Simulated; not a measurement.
Single-point calculation of Li$_{3}$ClO

Li$_{3}$ClO (Pm-3m, 5 atoms in the cell), computed with DFT PBEsol, scalar-relativistic, plane waves, PAW, no spin polarisation.

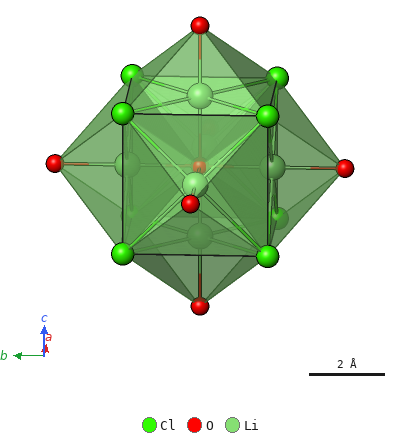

*The input geometry (polyhedral view of the cell of the calculation, seen at an oblique angle; polyhedra are completed across the faces of the cell).*

**Input file**
```yaml
crystal:
  lattice:
    - [3.8994233991, 0.0, 0.0]
    - [0.0, 3.8994233991, 0.0]
    - [0.0, 0.0, 3.8994233991]
  atoms:
    - { symbol: Cl, position: [0.0, 0.0, 0.0] }
    - { symbol: O, position: [0.5, 0.5, 0.5] }
    - { symbol: Li, position: [0.5, 0.5, 0.0] }
    - { symbol: Li, position: [0.5, 0.0, 0.5] }
    - { symbol: Li, position: [0.0, 0.5, 0.5] }
basis:
  ecutwfc: 420
kpoints:
  mp_grid: { grid: [4, 4, 4] }
hamiltonian:
  xc: pbesol
scf:
  occupations: { method: gaussian, width: 0.05 }
output:
  forces: true
  stress: true
  eigenvalues: true
```

Run on 1 thread of an Arm (aarch64) CPU, shared host.

Run as:
```bash
dft run input.yaml --threads 1 --pin off --max-ram 1228MiB --backend cpu --events-out ev --progress --plain --runs-dir out
```

**What the program printed**
```
Engine: dft, aarch64-unknown-linux-gnu
Pseudopotentials: kind: paw
Pseudopotential: Cl, paw, valence charge 7, recommended cutoff 420 eV (normal), Cl.paw
Pseudopotential: O, paw, valence charge 6, recommended cutoff 420 eV (normal), O.paw
Pseudopotential: Li, paw, valence charge 3, recommended cutoff 420 eV (normal), Li.paw
Functional definition: PBEsol
  exchange = pbesol_x
  correlation = pbesol_c
Crystal: 5 atoms, lattice volume = 59.293 Å³
Basis set: ecut = 420 eV, 1189 PW (Γ), exchange–correlation on 54×54×54 points (8 copies of the dense FFT grid, shifted against one another)
Bands: 16, of which v1, the nominal top of the filled ones, is band 11 counted from 1 (10 counted from 0)
Symmetry: 48 space group operations
Space group: Pm-3m (ITA 221), of the structure as read, at distance tolerance 3.9e-5 Å
k-points: 10 of 64
Non-local potential: Cl, projectors of the file, l = 0: 2, l = 1: 2, l = 2: 2
Non-local potential: O, projectors of the file, l = 0: 2, l = 1: 2, l = 2: 1
Non-local potential: Li, projectors of the file, l = 0: 3, l = 1: 2, l = 2: 1
PAW form: soft (Blöchl's): semilocal exchange-correlation on the pseudo side does not see the compensation charge
PAW frozen core: Cl, regenerated for the run's functional, and the local potential with it (the file was generated under x = pbe(κ = 0.804, μ = 0.2195149727645171), c = pbe(β = 0.06672455060314922))
PAW frozen core: O, regenerated for the run's functional, and the local potential with it (the file was generated under x = pbe(κ = 0.804, μ = 0.2195149727645171), c = pbe(β = 0.06672455060314922))
PAW one-centre angular grid: Cl, 110 points (default); XC on 64 Gauss nodes
PAW one-centre angular grid: O, 110 points (default); XC on 64 Gauss nodes
PAW one-centre angular grid: Li, 110 points (default); XC on 64 Gauss nodes
Initial density: superposition of atomic densities (neutral atoms: chi_scale 0, normalization atom), corrected by the library's trained network
Initial wavefunctions: pseudopotential atomic-orbital guess
Functional: x = pbesol(κ = 0.804, μ = 0.12345679012345678), c = pbesol(β = 0.046)
SCF iter   1: F=—  HF=-2237.290149 eV  |F-HF|=—  |Δ(HF+E_count)|=         —  Δρ=9.18e-3  dr2=4.53e-2  ethr=1.77e-3  ⟨swp⟩=6.2  Hψ=794  notcnv=0
preconditioner: auto → Resta (q_TF=auto, 2.313 Å⁻¹)  ε∞=3.3  [insulator: Δε(μ)=4.509 eV  Ē_g=12.765 eV  σ=0.050 eV  W_gap=1.00  n_scr=18 (ndim 8)  ℏωp=19.3 eV  f_vac=0.000  D(μ)=0.00/eV (n_scr^D=0)  ε∞_Penn≈3.3]
SCF iter   2: F=—  HF=-2237.278093 eV  |F-HF|=—  |Δ(HF+E_count)|=   1.21e-2  Δρ=3.40e-3  dr2=4.99e-3  ethr=2.06e-4  ⟨swp⟩=2.0  Hψ=349  notcnv=0  defer=7
SCF iter   3: F=—  HF=-2237.276808 eV  |F-HF|=—  |Δ(HF+E_count)|=   1.29e-3  Δρ=1.01e-3  dr2=6.26e-4  ethr=2.27e-5  ⟨swp⟩=2.0  Hψ=232  notcnv=0  defer=7
SCF iter   4: F=—  HF=-2237.276688 eV  |F-HF|=—  |Δ(HF+E_count)|=   1.19e-4  Δρ=2.99e-4  dr2=4.75e-5  ethr=2.84e-6  ⟨swp⟩=2.6  Hψ=275  notcnv=0  defer=7
SCF iter   5: F=—  HF=-2237.276940 eV  |F-HF|=—  |Δ(HF+E_count)|=   2.52e-4  Δρ=4.01e-5  dr2=1.36e-6  ethr=2.16e-7  ⟨swp⟩=2.0  Hψ=261  notcnv=0  defer=7
SCF iter   6: F=-2237.276941 eV  HF=-2237.276941 eV  |F-HF|=7.04e-8  |Δ(HF+E_count)|=   5.29e-7  Δρ=1.30e-5  dr2=9.70e-8  ethr=4.55e-10  ⟨swp⟩=5.9  Hψ=720  notcnv=0
SCF 1 converged in 6 iterations: F = -2237.276941 eV  dr2 = 9.70e-8
  greatest PAW one-centre occupation: 1.000 electrons in one spin orbital (limit 2), on the Li atom at site 4 (counted from 0), in its partial waves of l = 0
SCF converged after 6 iterations
Free energy (F): -2237.276941 eV
Harris-Foulkes:  -2237.276941 eV  (|F-HF|=7.04e-8)
Internal energy: -2237.276941 eV  (E = F + TS)
E sigma→0 (E₀):  -2237.276941 eV
Fermi energy:    5.287891 eV
--- Per-component energies (eV) ---
  E_band       = -272.735813
  E_kinetic    = 403.757370
  E_local      = -931.680238  (includes V_loc(G=0)·N_el)
  E_nonlocal   = -21.972744
  E_hartree    = 302.134385
  E_xc         = -212.834792
  E_vxc        = -259.072269  (∫ρ·V_xc dr)
  E_paw        = -852.951926  (= ΣΔE_a)
  E_vpaw       = -68.033274  (= ΣTr[D̂ρ^β])
  E_aug_tail   = 0.002522  (compensation charges beyond the density's cutoff)
  E_ewald      = -923.845237
  E_core_change = 0.113720  (= ΣΔE_core)
  E_smearing   = -0.000000  (= −TS)
  E_closure    = 0.000000  (closes the sum)
  Σ components = -2237.276941   (vs F -2237.276941, Δ=0.00e0)
--- Forces (eV/Å), atoms counted from 1 ---
  atom   1  Cl    -0.00000000     0.00000000     0.00000000
  atom   2  O      0.00000000    -0.00000000     0.00000000
  atom   3  Li     0.00000000    -0.00000000    -0.00000000
  atom   4  Li    -0.00000000    -0.00000000     0.00000000
  atom   5  Li     0.00000000     0.00000000    -0.00000000
  max |Σ_I F_I| component: 3.61e-29 eV/Å
--- Stress (GPa, compression-positive) ---
       -2.350597      -0.000000       0.000000
       -0.000000      -2.350597       0.000000
       -0.000000       0.000000      -2.350597
  P = ⅓ Tr σ = -2.3506 GPa (-23.506 kbar)
--- Band table (eV; the first three rows and the last of 10) ---
  k-point 0: bands = ["-39.8709", "-39.8001", "-39.8001", "-12.0794", "-11.1984", "-0.0252", "-0.0252", "-0.0252", "2.4531", "2.4531", "2.4531", "7.6102", "9.8334", "9.8334", "14.6017", "14.6017"]
  k-point 1: bands = ["-39.8616", "-39.8087", "-39.8000", "-11.9708", "-11.3216", "-0.2902", "0.2286", "0.2286", "2.1409", "2.2183", "2.2183", "8.4763", "9.5706", "11.0648", "12.5933", "12.5933"]
  k-point 2: bands = ["-39.8469", "-39.8228", "-39.7998", "-11.7931", "-11.5127", "-0.5766", "0.5873", "0.5873", "1.8698", "1.8698", "1.9731", "9.3388", "9.3446", "11.7955", "11.7955", "12.0109"]
  k-point 9: bands = ["-39.8219", "-39.8219", "-39.8219", "-11.9269", "-11.2449", "-0.6372", "-0.6372", "-0.6372", "2.2464", "2.2464", "2.2464", "11.5877", "11.5877", "11.5877", "11.6339", "11.6339"]
```

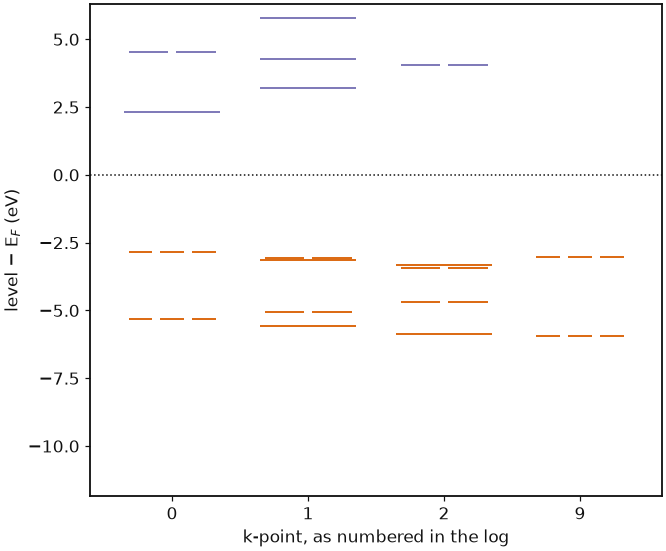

*Kohn–Sham levels near the Fermi level (dotted) at the few k-points that the log prints; levels within 0.02 eV of each other stand side by side.*

Among these points the highest filled and lowest empty levels are 5.16 eV apart; the gap on the full mesh, 4.65 eV, has an edge at a point that isn't printed.

**Key numbers**

```json
{"quantity": "outcome", "value": "converged"}
{"quantity": "space group (tolerance 0.01 Å)", "value": "Pm-3m (221)"}
{"quantity": "electrons treated", "value": "22"}
{"quantity": "free energy", "value": "−2237.2769 eV"}
{"quantity": "Fermi energy", "value": "5.288 eV"}
{"quantity": "gap on the k-point mesh", "value": "4.65 eV"}
{"quantity": "pressure", "value": "−2.35 GPa"}
{"quantity": "largest force (length of the vector)", "value": "under 0.001 eV/Å"}
{"quantity": "wall time", "value": "1.8 s"}
{"quantity": "peak memory", "value": "0.34 GiB"}
```
